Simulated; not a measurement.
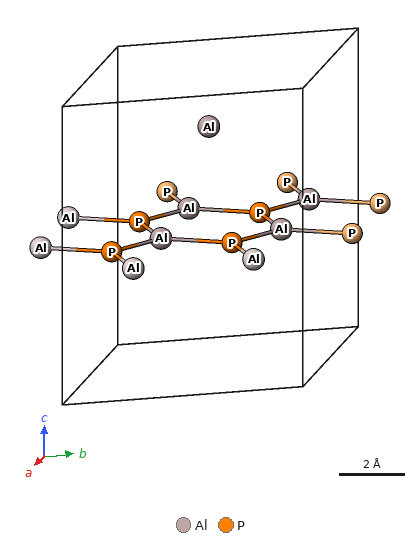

*The structure as given in the input (ball-and-stick view of the cell of the calculation, with the vacuum cut short, seen slightly off an axis; neighbours outside the cell are drawn fainter). An atom can appear more than once, as a periodic image.*

## Run report: Al₅P₄, geometry relaxation (part 1 of 2)

Al₅P₄ (slab, 9 atoms in the cell), computed with DFT PBE+D3(BJ), scalar-relativistic, plane waves, PAW, PAW set soft_1, spin-polarised.

The input holds or restrains some coordinates. Forces given for the steps count only the free coordinates.

## What the program printed
```
Engine: dft, aarch64-unknown-linux-gnu
Pseudopotentials: kind: paw
Pseudopotential: Al, paw, valence charge 3, recommended cutoff 420 eV (normal), [file]
Pseudopotential: P, paw, valence charge 5, recommended cutoff 420 eV (normal), [file]
Functional definition: PBE
  parameter kappa = 0.804
  parameter beta = 0.06672455060314922
  exchange = pbe_x(kappa = kappa, mu = beta*pi^2/3)
  correlation = pbe_c(beta = beta)
Crystal: 9 atoms, lattice volume = 828.201 Å³
Basis set: ecut = 420 eV, 16149 PW (Γ), exchange–correlation on 108×108×216 points (8 copies of the dense FFT grid, shifted against one another)
Bands: 27, of which v1, the nominal top of the filled ones, is band 18 counted from 1 (17 counted from 0)
Symmetry: 1 space group operations
k-points: 20 of 36 (time reversal used)
Non-local potential: Al, projectors of the file, l = 0: 2, l = 1: 2, l = 2: 1
Non-local potential: P, projectors of the file, l = 0: 2, l = 1: 2, l = 2: 1
PAW form: soft (Blöchl's): semilocal exchange-correlation on the pseudo side does not see the compensation charge
PAW one-centre angular grid: Al, 110 points (default); XC on 64 Gauss nodes
PAW one-centre angular grid: P, 110 points (default); XC on 64 Gauss nodes
Initial density: superposition of atomic densities (neutral atoms: chi_scale 0, normalization atom)
Starting moments: Σ|m| = 1 μB on 1 of 9 sites
Initial wavefunctions: pseudopotential atomic-orbital guess
Functional: x = pbe(κ = 0.804, μ = 0.2195149727645171), c = pbe(β = 0.06672455060314922)
SCF iter   1: F=—  HF=-5712.900654 eV  |F-HF|=—  |Δ(HF+E_count)|=         —  Δρ=1.26e-2 (↑1.26e-2 ↓1.20e-2)  dr2=1.06e1  dr2_m=3.52e-2  M=0.687 μB ∫|m|=0.703 μB  β_m=0.30  ethr=3.10e-3  p=0.000 e·Å  D=1.39e-9 V/Å  ΔV_dip=-0.00 eV  dr2_dipole=1.85e-1  V_vac-E_F(+/−)=4.81/4.81 eV  ⟨swp⟩=11.5  Hψ=8199  notcnv=0
efield: sawtooth ramp at fractional position 0.8215 (placed from the atoms, in the widest stretch of the axis that holds none; the zero of the levels goes with the place), width 0.0400; the density the first Hamiltonian is built on has a dipole p = 0.000 e·Å; the dipole correction subtracts the counter field D = 1.39e-9 V/Å, which shifts the + side's vacuum level by -0.00 eV against the − side's; the planar-averaged density in the ramp window peaks in size at 4.6e-6 e/Å³
preconditioner: auto → LDOS  [metal: Δε(μ)=0.000 eV  Ē_g=6.147 eV  σ=0.050 eV  W_gap=0.00  n_scr=54 (ndim 8)  ℏωp=6.7 eV  f_vac=0.573  D(μ)=5.77/eV (n_scr^D=22)]
spin=Collinear: LDOS preconditioning applied to the charge; magnetization (m = ρ↑ − ρ↓) channel mixes plain (no charge-response kernel on spin).
SCF iter   2: F=—  HF=-5711.186028 eV  |F-HF|=—  |Δ(HF+E_count)|=    1.71e0  Δρ=8.36e-3 (↑8.36e-3 ↓7.74e-3)  dr2=4.64e0  dr2_m=2.06e-2  M=0.801 μB ∫|m|=0.812 μB  β_m=0.30  ethr=3.10e-3  p=-0.068 e·Å  D=-1.48e-2 V/Å  ΔV_dip=0.23 eV  dr2_dipole=1.43e-1  V_vac-E_F(+/−)=4.60/4.37 eV  ⟨swp⟩=2.1  Hψ=2236  notcnv=0  defer=123  κ⁻¹=1.0e0(r=1)
SCF iter   3: F=—  HF=-5710.018166 eV  |F-HF|=—  |Δ(HF+E_count)|=    1.17e0  Δρ=3.30e-3 (↑3.30e-3 ↓2.60e-3)  dr2=5.60e-1  dr2_m=1.25e-2  M=0.913 μB ∫|m|=0.926 μB  β_m=0.30  ethr=3.10e-3  p=-0.155 e·Å  D=-3.40e-2 V/Å  ΔV_dip=0.53 eV  dr2_dipole=7.98e-2  V_vac-E_F(+/−)=4.15/3.62 eV  ⟨swp⟩=3.4  Hψ=2167  notcnv=0  defer=123  κ⁻¹=7.4e-3(r=2)
SCF iter   4: F=—  HF=-5709.983488 eV  |F-HF|=—  |Δ(HF+E_count)|=   3.47e-2  Δρ=2.10e-3 (↑2.10e-3 ↓1.48e-3)  dr2=1.64e-1  dr2_m=8.31e-3  M=0.947 μB ∫|m|=0.961 μB  β_m=0.30  ethr=1.60e-3  p=-0.101 e·Å  D=-2.20e-2 V/Å  ΔV_dip=0.34 eV  dr2_dipole=3.61e-2  V_vac-E_F(+/−)=3.88/3.54 eV  ⟨swp⟩=3.3  Hψ=1902  notcnv=0  defer=97  κ⁻¹=7.2e-4(r=3)
SCF iter   5: F=—  HF=-5709.991767 eV  |F-HF|=—  |Δ(HF+E_count)|=   8.28e-3  Δρ=1.55e-3 (↑1.55e-3 ↓1.24e-3)  dr2=5.43e-2  dr2_m=5.74e-3  M=0.973 μB ∫|m|=0.989 μB  β_m=0.30  ethr=4.68e-4  p=-0.021 e·Å  D=-4.49e-3 V/Å  ΔV_dip=0.07 eV  dr2_dipole=6.35e-3  V_vac-E_F(+/−)=3.63/3.57 eV  ⟨swp⟩=3.3  Hψ=1809  notcnv=0  defer=97  κ⁻¹=2.8e-4(r=4)
SCF iter   6: F=—  HF=-5709.999048 eV  |F-HF|=—  |Δ(HF+E_count)|=   7.28e-3  Δρ=1.14e-3 (↑1.14e-3 ↓9.60e-4)  dr2=2.12e-2  dr2_m=3.92e-3  M=0.990 μB ∫|m|=1.010 μB  β_m=1.00  ethr=1.55e-4  p=0.028 e·Å  D=6.02e-3 V/Å  ΔV_dip=-0.09 eV  dr2_dipole=9.28e-4  V_vac-E_F(+/−)=3.53/3.62 eV  ⟨swp⟩=2.2  Hψ=1400  notcnv=0  defer=97  κ⁻¹=2.8e-4(r=5)
SCF iter   7: F=—  HF=-5710.021424 eV  |F-HF|=—  |Δ(HF+E_count)|=   2.24e-2  Δρ=4.57e-4 (↑4.57e-4 ↓4.09e-4)  dr2=3.02e-3  dr2_m=5.83e-4  M=1.000 μB ∫|m|=1.045 μB  β_m=0.30  ethr=6.05e-5  p=0.056 e·Å  D=1.22e-2 V/Å  ΔV_dip=-0.19 eV  dr2_dipole=8.65e-9  V_vac-E_F(+/−)=3.49/3.68 eV  ⟨swp⟩=2.5  Hψ=1842  notcnv=0  defer=97  κ⁻¹=6.1e-5(r=6)
SCF iter   8: F=—  HF=-5710.024596 eV  |F-HF|=—  |Δ(HF+E_count)|=   3.17e-3  Δρ=2.79e-4 (↑2.79e-4 ↓2.45e-4)  dr2=6.55e-4  dr2_m=3.59e-4  M=1.000 μB ∫|m|=1.048 μB  β_m=1.00  ethr=8.62e-6  p=0.050 e·Å  D=1.09e-2 V/Å  ΔV_dip=-0.17 eV  dr2_dipole=4.09e-6  V_vac-E_F(+/−)=3.52/3.69 eV  ⟨swp⟩=2.5  Hψ=1841  notcnv=0  defer=95  κ⁻¹=2.9e-5(r=7)
SCF iter   9: F=—  HF=-5710.026921 eV  |F-HF|=—  |Δ(HF+E_count)|=   2.32e-3  Δρ=1.05e-4 (↑1.05e-4 ↓8.91e-5)  dr2=9.45e-5  dr2_m=4.94e-5  M=1.000 μB ∫|m|=1.059 μB  β_m=1.00  ethr=1.87e-6  p=0.050 e·Å  D=1.09e-2 V/Å  ΔV_dip=-0.17 eV  dr2_dipole=5.58e-6  V_vac-E_F(+/−)=3.53/3.70 eV  ⟨swp⟩=3.2  Hψ=1968  notcnv=0  defer=95  κ⁻¹=8.0e-6(r=8)
SCF iter  10: F=—  HF=-5710.027196 eV  |F-HF|=—  |Δ(HF+E_count)|=   2.76e-4  Δρ=4.78e-5 (↑4.78e-5 ↓3.57e-5)  dr2=2.64e-5  dr2_m=7.68e-6  M=1.000 μB ∫|m|=1.064 μB  β_m=1.00  ethr=2.70e-7  p=0.047 e·Å  D=1.03e-2 V/Å  ΔV_dip=-0.16 eV  dr2_dipole=4.96e-7  V_vac-E_F(+/−)=3.53/3.69 eV  ⟨swp⟩=2.9  Hψ=1880  notcnv=0  defer=95  κ⁻¹=1.6e-6(r=8)
SCF iter  11: F=—  HF=-5710.027237 eV  |F-HF|=—  |Δ(HF+E_count)|=   4.10e-5  Δρ=1.81e-5 (↑1.81e-5 ↓1.36e-5)  dr2=4.26e-6  dr2_m=1.26e-6  M=1.000 μB ∫|m|=1.065 μB  β_m=1.20  ethr=4.46e-8  p=0.047 e·Å  D=1.02e-2 V/Å  ΔV_dip=-0.16 eV  dr2_dipole=1.23e-7  V_vac-E_F(+/−)=3.54/3.70 eV  ⟨swp⟩=27.4  Hψ=13482  notcnv=0
Mixer restart at iter 11: flushing history
spin-set hold released at iteration 11 (site moments contracting): the magnetisation degrees of freedom join the quasi-Newton model from the next iteration; the mixer history was flushed
SCF iter  12: F=—  HF=-5710.027231 eV  |F-HF|=—  |Δ(HF+E_count)|=   6.33e-6  Δρ=1.04e-5 (↑1.04e-5 ↓8.00e-6)  dr2=3.63e-6  dr2_m=1.62e-7  M=1.000 μB ∫|m|=1.066 μB  β_m=0.61  ethr=1.22e-8  p=0.047 e·Å  D=1.02e-2 V/Å  ΔV_dip=-0.16 eV  dr2_dipole=1.11e-7  V_vac-E_F(+/−)=3.54/3.70 eV  ⟨swp⟩=16.3  Hψ=10100  notcnv=0
density mixer auto → msr1: a metal under ldos (density of states about μ 0.37 of a free-electron gas's, 54 screened modes)
SCF iter  13: F=—  HF=-5710.027211 eV  |F-HF|=—  |Δ(HF+E_count)|=   1.98e-5  Δρ=1.10e-5 (↑9.47e-6 ↓1.10e-5)  dr2=5.27e-7  dr2_m=7.48e-7  M=1.000 μB ∫|m|=1.067 μB  β_m=0.76  ethr=1.04e-8  p=0.046 e·Å  D=1.01e-2 V/Å  ΔV_dip=-0.16 eV  dr2_dipole=1.14e-9  V_vac-E_F(+/−)=3.54/3.70 eV  ⟨swp⟩=17.2  Hψ=10443  notcnv=0
SCF iter  14: F=—  HF=-5710.027218 eV  |F-HF|=—  |Δ(HF+E_count)|=   6.41e-6  Δρ=5.49e-6 (↑5.49e-6 ↓4.97e-6)  dr2=4.99e-7  dr2_m=1.79e-7  M=1.000 μB ∫|m|=1.066 μB  β_m=0.75  ethr=1.50e-9  p=0.046 e·Å  D=1.01e-2 V/Å  ΔV_dip=-0.16 eV  dr2_dipole=3.87e-9  V_vac-E_F(+/−)=3.54/3.70 eV  ⟨swp⟩=15.7  Hψ=9983  notcnv=0
SCF iter  15: F=—  HF=-5710.027219 eV  |F-HF|=—  |Δ(HF+E_count)|=   1.33e-6  Δρ=2.55e-6 (↑2.55e-6 ↓1.90e-6)  dr2=1.01e-7  dr2_m=3.17e-8  M=1.000 μB ∫|m|=1.066 μB  β_m=0.82  ethr=1.42e-9  p=0.046 e·Å  D=1.01e-2 V/Å  ΔV_dip=-0.16 eV  dr2_dipole=8.67e-10  V_vac-E_F(+/−)=3.54/3.70 eV  ⟨swp⟩=14.7  Hψ=9273  notcnv=0
SCF iter  16: F=-5710.027219 eV  HF=-5710.027219 eV  |F-HF|=2.55e-8  |Δ(HF+E_count)|=   2.07e-7  Δρ=1.18e-6 (↑1.18e-6 ↓1.09e-6)  dr2=6.06e-8  dr2_m=5.45e-9  M=1.000 μB ∫|m|=1.066 μB  ethr=2.89e-10  p=0.046 e·Å  D=1.01e-2 V/Å  ΔV_dip=-0.16 eV  dr2_dipole=3.92e-10  V_vac-E_F(+/−)=3.54/3.70 eV  ⟨swp⟩=12.2  Hψ=7742  notcnv=0
SCF 1 converged in 16 iterations: F = -5710.027219 eV  dr2 = 6.06e-8
  greatest PAW one-centre occupation: 0.775 electrons in one spin orbital (limit 2), on the P atom at site 5 (counted from 0), in its partial waves of l = 0
relax step   1: F+E_penalty+E_count = -5710.02721924 eV  Δ(F+E_penalty+E_count) = +0.000e0 eV  max|allowed force component| = 1.550e-1 eV/Å  Δτ_max = 0.0000 Å  (16 SCF iters, dr2 threshold 1.56e-5 eV, accepted)
Initial density: handed on by an earlier stage of this run
Starting moments: Σ|m| = 1 μB on 1 of 9 sites; this step starts from the density that it was given
Initial wavefunctions: those handed on with the density
iter 1 solved again at ethr=2.31e-6 eV; its pass at ethr=3.10e-3 eV (dr2=8.08e-4 eV) is discarded
SCF iter   1: F=—  HF=-5710.029495 eV  |F-HF|=—  |Δ(HF+E_count)|=         —  Δρ=1.45e-4 (↑1.45e-4 ↓6.29e-5)  dr2=8.57e-4  dr2_m=3.40e-5  M=1.000 μB ∫|m|=1.065 μB  β_m=1.20  ethr=2.31e-6  p=0.046 e·Å  D=1.01e-2 V/Å  ΔV_dip=-0.16 eV  dr2_dipole=1.56e-4  V_vac-E_F(+/−)=3.52/3.68 eV  ⟨swp⟩=2.3  Hψ=3869  notcnv=0  defer=96
efield: sawtooth ramp at fractional position 0.8215 (handed on by an earlier solve), width 0.0400; the density the first Hamiltonian is built on has a dipole p = 0.046 e·Å; the dipole correction subtracts the counter field D = 1.01e-2 V/Å, which shifts the + side's vacuum level by -0.16 eV against the − side's; the planar-averaged density in the ramp window peaks in size at 2.1e-6 e/Å³
preconditioner: auto → Resta (q_TF=auto, 1.610 Å⁻¹)  ε∞=2.1  [insulator: Δε(μ)=0.138 eV  Ē_g=7.097 eV  σ=0.050 eV  W_gap=0.94  n_scr=54 (ndim 8)  ℏωp=7.5 eV  f_vac=0.605  D(μ)=0.15/eV (n_scr^D=0)  ε∞_Penn≈2.1  vacuum switching on, ρ_ref=3.7e-3 e/Å³]
spin=Collinear: Resta preconditioning applied to the charge; magnetization (m = ρ↑ − ρ↓) channel mixes plain (no charge-response kernel on spin).
SCF iter   2: F=—  HF=-5710.029526 eV  |F-HF|=—  |Δ(HF+E_count)|=   3.08e-5  Δρ=6.82e-5 (↑6.82e-5 ↓5.05e-5)  dr2=1.45e-4  dr2_m=2.27e-6  M=1.000 μB ∫|m|=1.065 μB  β_m=1.20  ethr=2.31e-6  p=0.053 e·Å  D=1.15e-2 V/Å  ΔV_dip=-0.18 eV  dr2_dipole=1.65e-7  V_vac-E_F(+/−)=3.51/3.69 eV  ⟨swp⟩=2.0  Hψ=1430  notcnv=0  defer=96  κ⁻¹=1.0e0(r=1)
density mixer auto → broyden: gapped, with many states about μ (density of states about μ 0.38 of a free-electron gas's, 54 screened modes)
SCF iter   3: F=—  HF=-5710.029530 eV  |F-HF|=—  |Δ(HF+E_count)|=   4.23e-6  Δρ=4.00e-5 (↑4.00e-5 ↓3.94e-5)  dr2=6.11e-5  dr2_m=7.12e-8  M=1.000 μB ∫|m|=1.065 μB  β_m=1.20  ethr=4.13e-7  p=0.053 e·Å  D=1.15e-2 V/Å  ΔV_dip=-0.18 eV  dr2_dipole=7.06e-7  V_vac-E_F(+/−)=3.51/3.69 eV  ⟨swp⟩=2.3  Hψ=1335  notcnv=0  defer=96  κ⁻¹=2.7e-2(r=2)
SCF iter   4: F=—  HF=-5710.029538 eV  |F-HF|=—  |Δ(HF+E_count)|=   8.08e-6  Δρ=1.59e-5 (↑1.19e-5 ↓1.59e-5)  dr2=7.83e-6  dr2_m=1.07e-7  M=1.000 μB ∫|m|=1.065 μB  β_m=1.20  ethr=1.74e-7  p=0.052 e·Å  D=1.13e-2 V/Å  ΔV_dip=-0.18 eV  dr2_dipole=2.68e-7  V_vac-E_F(+/−)=3.52/3.69 eV  ⟨swp⟩=2.4  Hψ=1514  notcnv=0  defer=96  κ⁻¹=2.6e-3(r=3)
iter 5 did not close the SCF: its close was put off for a magnetic moment that had not settled (scf_convergence_deferred on its scf_iter line)
SCF iter   5: F=-5710.029542 eV  HF=-5710.029542 eV  |F-HF|=3.01e-7  |Δ(HF+E_count)|=   3.22e-6  Δρ=4.79e-6 (↑4.79e-6 ↓4.41e-6)  dr2=9.82e-7  dr2_m=1.87e-8  M=1.000 μB ∫|m|=1.065 μB  β_m=1.20  ethr=4.29e-9  p=0.052 e·Å  D=1.14e-2 V/Å  ΔV_dip=-0.18 eV  dr2_dipole=7.95e-9  V_vac-E_F(+/−)=3.52/3.69 eV  ⟨swp⟩=19.1  Hψ=10823  notcnv=0  κ⁻¹=8.5e-4(r=4)
SCF iter   6: F=-5710.029542 eV  HF=-5710.029542 eV  |F-HF|=5.87e-8  |Δ(HF+E_count)|=   3.55e-7  Δρ=2.11e-6 (↑2.11e-6 ↓2.11e-6)  dr2=2.62e-7  dr2_m=2.17e-9  M=1.000 μB ∫|m|=1.065 μB  ethr=2.81e-9  p=0.052 e·Å  D=1.14e-2 V/Å  ΔV_dip=-0.18 eV  dr2_dipole=7.47e-10  V_vac-E_F(+/−)=3.52/3.69 eV  ⟨swp⟩=9.9  Hψ=7910  notcnv=0
SCF 2 converged in 6 iterations: F = -5710.029542 eV  dr2 = 2.62e-7
relax step   2: F+E_penalty+E_count = -5710.02954209 eV  Δ(F+E_penalty+E_count) = -2.323e-3 eV  max|allowed force component| = 3.677e-2 eV/Å  Δτ_max = 0.0242 Å  (6 SCF iters, dr2 threshold 1.50e-6 eV, accepted)
SCF iter   1: F=—  HF=-5710.029603 eV  |F-HF|=—  |Δ(HF+E_count)|=         —  Δρ=4.53e-5 (↑4.53e-5 ↓1.89e-5)  dr2=7.99e-5  dr2_m=3.29e-6  M=1.000 μB ∫|m|=1.065 μB  β_m=1.20  ethr=2.36e-6  p=0.052 e·Å  D=1.14e-2 V/Å  ΔV_dip=-0.18 eV  dr2_dipole=1.45e-5  V_vac-E_F(+/−)=3.51/3.69 eV  ⟨swp⟩=2.2  Hψ=2561  notcnv=0  defer=38
efield: sawtooth ramp at fractional position 0.8215 (handed on by an earlier solve), width 0.0400; the density the first Hamiltonian is built on has a dipole p = 0.052 e·Å; the dipole correction subtracts the counter field D = 1.14e-2 V/Å, which shifts the + side's vacuum level by -0.18 eV against the − side's; the planar-averaged density in the ramp window peaks in size at 2.1e-6 e/Å³
preconditioner: auto → Resta (q_TF=auto, 1.610 Å⁻¹)  ε∞=2.1  [insulator: Δε(μ)=0.143 eV  Ē_g=7.093 eV  σ=0.050 eV  W_gap=0.95  n_scr=54 (ndim 8)  ℏωp=7.5 eV  f_vac=0.605  D(μ)=0.13/eV (n_scr^D=0)  ε∞_Penn≈2.1  vacuum switching on, ρ_ref=3.6e-3 e/Å³]
spin=Collinear: Resta preconditioning applied to the charge; magnetization (m = ρ↑ − ρ↓) channel mixes plain (no charge-response kernel on spin).
SCF iter   2: F=—  HF=-5710.029683 eV  |F-HF|=—  |Δ(HF+E_count)|=   7.96e-5  Δρ=2.20e-5 (↑2.20e-5 ↓1.58e-5)  dr2=1.47e-5  dr2_m=2.30e-7  M=1.000 μB ∫|m|=1.065 μB  β_m=1.20  ethr=2.28e-7  p=0.054 e·Å  D=1.18e-2 V/Å  ΔV_dip=-0.18 eV  dr2_dipole=1.03e-8  V_vac-E_F(+/−)=3.51/3.69 eV  ⟨swp⟩=2.0  Hψ=1810  notcnv=0  defer=38  κ⁻¹=1.0e0(r=1)
density mixer auto → broyden: gapped, with many states about μ (density of states about μ 0.38 of a free-electron gas's, 54 screened modes)
SCF iter   3: F=—  HF=-5710.029684 eV  |F-HF|=—  |Δ(HF+E_count)|=   6.53e-7  Δρ=1.29e-5 (↑1.29e-5 ↓1.27e-5)  dr2=6.43e-6  dr2_m=6.73e-9  M=1.000 μB ∫|m|=1.065 μB  β_m=1.20  ethr=4.20e-8  p=0.054 e·Å  D=1.18e-2 V/Å  ΔV_dip=-0.18 eV  dr2_dipole=7.10e-8  V_vac-E_F(+/−)=3.51/3.69 eV  ⟨swp⟩=2.4  Hψ=1414  notcnv=0  defer=38  κ⁻¹=2.8e-2(r=2)
SCF iter   4: F=—  HF=-5710.029685 eV  |F-HF|=—  |Δ(HF+E_count)|=   1.28e-6  Δρ=5.01e-6 (↑3.89e-6 ↓5.01e-6)  dr2=8.61e-7  dr2_m=1.04e-8  M=1.000 μB ∫|m|=1.065 μB  β_m=1.20  ethr=1.84e-8  p=0.054 e·Å  D=1.17e-2 V/Å  ΔV_dip=-0.18 eV  dr2_dipole=3.65e-8  V_vac-E_F(+/−)=3.51/3.69 eV  ⟨swp⟩=2.4  Hψ=1470  notcnv=0  defer=38  κ⁻¹=2.9e-3(r=3)
iter 5 did not close the SCF: its close was put off for a magnetic moment that had not settled (scf_convergence_deferred on its scf_iter line)
SCF iter   5: F=-5710.029685 eV  HF=-5710.029685 eV  |F-HF|=2.90e-8  |Δ(HF+E_count)|=   3.83e-7  Δρ=1.34e-6 (↑1.34e-6 ↓1.34e-6)  dr2=9.79e-8  dr2_m=1.77e-9  M=1.000 μB ∫|m|=1.065 μB  β_m=1.20  ethr=2.86e-10  p=0.054 e·Å  D=1.17e-2 V/Å  ΔV_dip=-0.18 eV  dr2_dipole=1.52e-9  V_vac-E_F(+/−)=3.51/3.69 eV  ⟨swp⟩=16.1  Hψ=9407  notcnv=0  κ⁻¹=8.8e-4(r=4)
iter 6 did not close the SCF: its close was put off for a magnetic moment that had not settled (scf_convergence_deferred on its scf_iter line)
SCF iter   6: F=-5710.029685 eV  HF=-5710.029685 eV  |F-HF|=8.41e-9  |Δ(HF+E_count)|=   3.77e-8  Δρ=6.68e-7 (↑6.53e-7 ↓6.68e-7)  dr2=2.65e-8  dr2_m=2.05e-10  M=1.000 μB ∫|m|=1.065 μB  β_m=1.20  ethr=2.80e-10  p=0.054 e·Å  D=1.17e-2 V/Å  ΔV_dip=-0.18 eV  dr2_dipole=4.75e-11  V_vac-E_F(+/−)=3.51/3.69 eV  ⟨swp⟩=9.3  Hψ=7453  notcnv=0  κ⁻¹=2.1e-4(r=5)
SCF iter   7: F=-5710.029685 eV  HF=-5710.029685 eV  |F-HF|=1.71e-9  |Δ(HF+E_count)|=   1.17e-8  Δρ=2.51e-7 (↑2.51e-7 ↓2.48e-7)  dr2=3.08e-9  dr2_m=5.02e-11  M=1.000 μB ∫|m|=1.065 μB  ethr=7.56e-11  p=0.054 e·Å  D=1.17e-2 V/Å  ΔV_dip=-0.18 eV  dr2_dipole=1.55e-10  V_vac-E_F(+/−)=3.51/3.69 eV  ⟨swp⟩=8.6  Hψ=6996  notcnv=0
SCF 3 converged in 7 iterations: F = -5710.029685 eV  dr2 = 3.08e-9
relax step   3: F+E_penalty+E_count = -5710.02968533 eV  Δ(F+E_penalty+E_count) = -1.432e-4 eV  max|allowed force component| = 1.045e-3 eV/Å  Δτ_max = 0.0075 Å  (7 SCF iters, accepted)
```

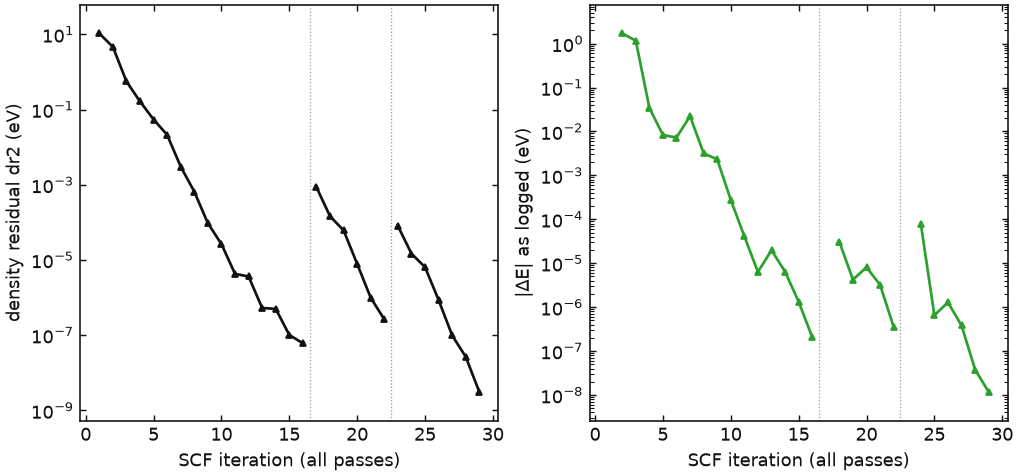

*Convergence of the self-consistent field: density residual dr2 and size of the energy change against the SCF iteration. The dotted lines part the SCF passes of the relaxation: geometry steps, rejected trials and re-solves on a re-selected basis.*

The passes take 16, 6 and 7 iterations.

Cost: the PBE+D3(BJ) relaxation behind this (9 atoms in its input) took 7.3 min of wall time on one thread of Arm Neoverse V2, with a peak memory of 1.2 GiB. The command was `dft run input.yaml --threads 1 --pin off --max-ram 3072MiB --backend cpu --events-out ev --progress --plain --runs-dir out`. The host was shared, so the time is rough. The program was a development build.
